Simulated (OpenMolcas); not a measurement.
AlH5S: single-point calculation (part 1 of 2)

System: AlH5S.
Method: CCSD(T)/ANO-XS-VDZ, RHF, DKH2 (OpenMolcas 26.06).

A bond length was changed on purpose from its optimised value.

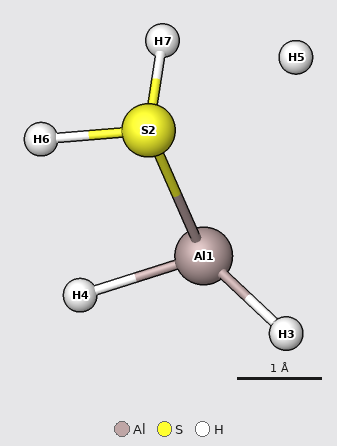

**Figure 1.** The input geometry (ball-and-stick view, seen at a tilt; atoms are numbered from 1 in the order of the input). Sticks mark near contacts.

The input
```
&GATEWAY
  XBAS
  Al.ANO-XS-VDZ
  S.ANO-XS-VDZ
  H.ANO-XS-VDZ
  End of Basis
  ZMAT
  Al1
  S2 1 2.501137
  H3 1 1.557526 2 98.81957
  H4 1 1.571765 3 119.81848 2 -98.66797
  H5 1 3.141901 3 120.05691 4 -162.53325
  H6 2 1.331027 1 91.18671 3 -133.71926
  H7 2 1.33159 6 92.45153 4 98.58535
  End of ZMAT
  RICD

&SEWARD
  Relativistic=R02E00

&SCF
  PrOrbitals=1 2

&CHCC
  Frozen=10

&CHT3
  Frozen=10
```

Run on 1 thread of Intel Xeon (Granite Rapids), 96 GiB of memory available, shared host.

Run as:
```bash
export MOLCAS_MEM=1860
pymolcas run.input > run.log
```

What the program printed
```
--- Start Module: gateway ---

                                              &GATEWAY

                       available to each process: 1.9 GB of memory, 1 thread

++    Symmetry information:
      ---------------------

                    Character Table for C1

                             E
                    a        1  x, y, xy, Rz, z, xz, Ry, yz, Rx, I
--

++    Basis set information:
      ----------------------

      Basis set label: AL.ANO-XS...4S3P.

      Electronic valence basis set:
      ------------------
      Associated Effective Charge  13.000000 au
      Associated Actual Charge     13.000000 au
      Nuclear Model: Point charge

      Shell  nPrim  nBasis  Cartesian Spherical Contaminant
         s      11       4        X
         p       7       3        X

      Basis set label: S.ANO-XS...4S3P.

      Electronic valence basis set:
      ------------------
      Associated Effective Charge  16.000000 au
      Associated Actual Charge     16.000000 au
      Nuclear Model: Point charge

      Shell  nPrim  nBasis  Cartesian Spherical Contaminant
         s      11       4        X
         p       7       3        X

      Basis set label: H.ANO-XS...2S.

      Electronic valence basis set:
      ------------------
      Associated Effective Charge   1.000000 au
      Associated Actual Charge      1.000000 au
      Nuclear Model: Point charge

      Shell  nPrim  nBasis  Cartesian Spherical Contaminant
         s       4       2        X
--

++    Molecular structure info:
      -------------------------

                    ************************************************
                    **** Cartesian Coordinates / bohr, angstrom ****
                    ************************************************

     Center  Label                x              y              z                     x              y              z
        1      AL1              0.000000       0.000000       0.000000              0.000000       0.000000       0.000000
        2      S2               0.000000       0.000000       4.726464              0.000000       0.000000       2.501137
        3      H3               2.908496       0.000000      -0.451276              1.539110       0.000000      -0.238805
        4      H4              -1.519029      -2.547532      -0.157327             -0.803835      -1.348096      -0.083254
        5      H5              -3.059134       5.078453      -0.320832             -1.618824       2.687401      -0.169777
        6      H6              -1.737999      -1.817488       4.778557             -0.919709      -0.961773       2.528703
        7      H7              -1.741766       1.815674       4.765799             -0.921703       0.960813       2.521952

                    ***************************************
                    *    InterNuclear Distances / bohr    *
                    ***************************************

               1 AL1           2 S2            3 H3            4 H4            5 H5            6 H6
    1 AL1      0.000000
    2 S2       4.726464        0.000000
    3 H3       2.943298        5.938716        0.000000
    4 H4       2.970205        5.713912        5.116571        0.000000
    5 H5       5.937332        7.786153        7.837111        7.781664        0.000000
    6 H6       5.399862        2.515276        7.228024        4.994383        8.677740        0.000000
    7 H7       5.389180        2.516340        7.220768        6.582124        6.185062        3.633187

               7 H7
    7 H7       0.000000

                    *******************************************
                    *    InterNuclear Distances / angstrom    *
                    *******************************************

               1 AL1           2 S2            3 H3            4 H4            5 H5            6 H6
    1 AL1      0.000000
    2 S2       2.501137        0.000000
    3 H3       1.557526        3.142633        0.000000
    4 H4       1.571765        3.023672        2.707573        0.000000
    5 H5       3.141901        4.120255        4.147221        4.117879        0.000000
    6 H6       2.857484        1.331027        3.824906        2.642914        4.592062        0.000000
    7 H7       2.851831        1.331590        3.821066        3.483110        3.272994        1.922600

               7 H7
    7 H7       0.000000

                    **************************************
                    *    Valence Bond Angles / degree    *
                    **************************************
                          Atom centers                 Phi
                      3 H3       1 AL1      4 H4       119.82
                      6 H6       2 S2       7 H7        92.45
--

            Nuclear Potential Energy             81.71195731 au

--- Stop Module: gateway /rc=_RC_ALL_IS_WELL_ ---

--- Start Module: seward ---

                                              &SEWARD

                       available to each process: 1.9 GB of memory, 1 thread

               SEWARD will generate:
                  Multipole Moment integrals up to order  2
                  Kinetic Energy integrals
                  Nuclear Attraction integrals (point charge)
                  One-Electron Hamiltonian integrals
                  Velocity integrals
                  Relativistic Douglas-Kroll-Hess integrals:
                    - Parametrization         : EXP
                    - DKH order of Hamiltonian: 2
                    - DKH order of Properties : 0
                         - multipole moment operators
                         - electric potential operators
                         - contact operators
                  Orbital angular momentum around ( -0.0811   0.0398   2.4971 )
                  Velocity quadrupole around ( -0.0811   0.0398   2.4971 )
                  RI decomposed two-electron repulsion integrals stored Cholesky style
                   - acCD auxiliary basis
                   - CD Threshold:   1.00E-04

                   Integrals are discarded if absolute value <: 1.00E-14
                   Integral cutoff threshold is set to       <: 1.00E-16

            Nuclear Potential Energy             81.71195731 au

      Basis set specifications :
      Symmetry species         a
      Basis functions           36

--- Stop Module: seward /rc=_RC_ALL_IS_WELL_ ---

--- Start Module: scf ---

                                                &SCF

                       available to each process: 1.9 GB of memory, 1 thread

++    Input section:
      --------------

      Header of the integral files:

      Cartesian coordinates in angstrom:
      -----------------------------------------------------
      No.  Label        X            Y            Z
      -----------------------------------------------------
       1   AL1        0.00000000   0.00000000   0.00000000
       2   S2         0.00000000   0.00000000   2.50113700
       3   H3         1.53910992   0.00000000  -0.23880513
       4   H4        -0.80383544  -1.34809590  -0.08325409
       5   H5        -1.61882402   2.68740143  -0.16977701
       6   H6        -0.91970926  -0.96177329   2.52870326
       7   H7        -0.92170286   0.96081345   2.52195218
      -----------------------------------------------------
      Nuclear repulsion energy =   81.71195731
--

++    Orbital specifications:
      -----------------------

      Symmetry species               1
                                     a
      Frozen orbitals                0
      Occupied orbitals             17
      Secondary orbitals            19
      Deleted orbitals               0
      Total number of orbitals      36
      Number of basis functions     36
--

      Molecular charge                           0.000

++    Optimization specifications:
      ----------------------------

      SCF Algorithm: LK-RI/DF
      LK screening threshold:                     4.50E-02
      Local-Exchange (LK) algorithm.
       - the density matrix is decomposed
      The actual AO density is used
      Number of density matrices in core                 5
      Maximum number of NDDO SCF iterations            400
      Maximum number of HF SCF iterations              400
      Threshold for SCF energy change             1.00E-09
      Threshold for density matrix                1.00E-04
      Threshold for Fock matrix                   1.50E-04
      Threshold for linear dependence             1.00E-09
      Threshold at which DIIS is turned on        1.50E-01
      Maximum depth in the DIIS procedure                5
      Maximum depth in the BFGS Hessian update          30
      Threshold at which QNR/C2DIIS is turned on  7.50E-02
      Threshold for Norm(delta) (QNR/C2DIIS)      1.00E-03
      All orbitals punched on: SCFORB
--

      Input vectors read from INPORB
      Orbital file label: *Guess orbitals

++ Convergence information
                                   SCF        iterations: Energy and convergence statistics

Iter     Tot. SCF        One-elec.       Two-elec.     Energy      Max Dij or  Max Fij      DNorm      TNorm      AccCon     Time
         Energy          Energy          Energy        Change      Delta Norm                                                in Sec.
   1  -643.299663422 -1045.401928954   320.390308224   0.00E+00    6.82E-01*   1.60E-01*    7.93E+00   9.93E+01   None         0.
   2  -643.582342248 -1054.089736870   328.795437314  -2.83E-01*   2.71E-01*   4.37E-02*    8.05E+00   1.01E+02   EDIIS        0.
   3  -643.603753415 -1051.539954592   326.224243870  -2.14E-02*   3.40E-02*   1.01E-02*    8.07E+00   1.00E+02   EDIIS        0.
   4  -643.605569079 -1052.253532187   326.936005800  -1.82E-03*   1.26E-02*   2.71E-03*    8.08E+00   1.00E+02   c2DIIS       0.
   5  -643.605736432 -1052.078224259   326.760530519  -1.67E-04*   3.56E-03*   8.59E-04*    8.08E+00   1.00E+02   QNRc2DIIS    0.
   6  -643.605758168 -1052.101984890   326.784269414  -2.17E-05*   2.56E-03*   2.82E-04*    8.08E+00   1.00E+02   QNRc2DIIS    0.
   7  -643.605762284 -1052.092043998   326.774324407  -4.12E-06*   1.70E-04    6.50E-05     8.08E+00   1.00E+02   QNRc2DIIS    0.
   8  -643.605762343 -1052.094080905   326.776361254  -5.91E-08*   9.02E-05    1.35E-05     8.08E+00   1.00E+02   QNRc2DIIS    0.
   9  -643.605762349 -1052.094036841   326.776317184  -6.33E-09*   1.08E-05    1.68E-06     8.08E+00   1.00E+02   QNRc2DIIS    0.
  10  -643.605762349 -1052.093962942   326.776243285  -1.11E-10    3.60E-06    5.27E-07     8.08E+00   1.00E+02   QNRc2DIIS    0.

       Convergence after  10 Iterations
--

 *****************************************************************************************************************************
 *                                             SCF/KS-DFT Program, Final results                                             *
 *                                                       Final Results                                                       *
 *****************************************************************************************************************************

::    Total SCF energy                               -643.6057623491
      One-electron energy                           -1052.0939629423
      Two-electron energy                             326.7762432852
      Nuclear repulsion energy                         81.7119573080
      Kinetic energy (interpolated)                   653.1668469708
      Virial theorem                                    0.9853619566
      Total spin, S(S+1)                                0.0000000000
      Total spin, S                                     0.0000000000
      Max non-diagonal density matrix element           0.0000040347
      Max non-diagonal Fock matrix element              0.0000001943

      All orbitals with orbital energies smaller than  E(LUMO)+0.5 are printed

++    Molecular orbitals:
      -------------------

      Title: SCF orbitals

      Molecular orbitals for symmetry species 1: a

      Basis set list:
        1 AL1    1s                 10 AL1    4py                19 S2     3px                28 H3     2s
        2 AL1    2s                 11 AL1    2pz                20 S2     4px                29 H4     1s
        3 AL1    3s                 12 AL1    3pz                21 S2     2py                30 H4     2s
        4 AL1    4s                 13 AL1    4pz                22 S2     3py                31 H5     1s
        5 AL1    2px                14 S2     1s                 23 S2     4py                32 H5     2s
        6 AL1    3px                15 S2     2s                 24 S2     2pz                33 H6     1s
        7 AL1    4px                16 S2     3s                 25 S2     3pz                34 H6     2s
        8 AL1    2py                17 S2     4s                 26 S2     4pz                35 H7     1s
        9 AL1    3py                18 S2     2px                27 H3     1s                 36 H7     2s

  Index Energy  Occupation Coefficients ...

    1  -92.3440    2.0000         14 S2     1s     ( 1.000),

    2  -58.6618    2.0000          1 AL1    1s     ( 1.000),

    3   -9.1160    2.0000         15 S2     2s     ( 0.999),
```

Timing: the OpenMolcas run behind this (7 atoms in its input) took 1.6 s (wall time) on one thread of Intel Xeon 6975P-C (Granite Rapids). The machine was shared with other jobs.
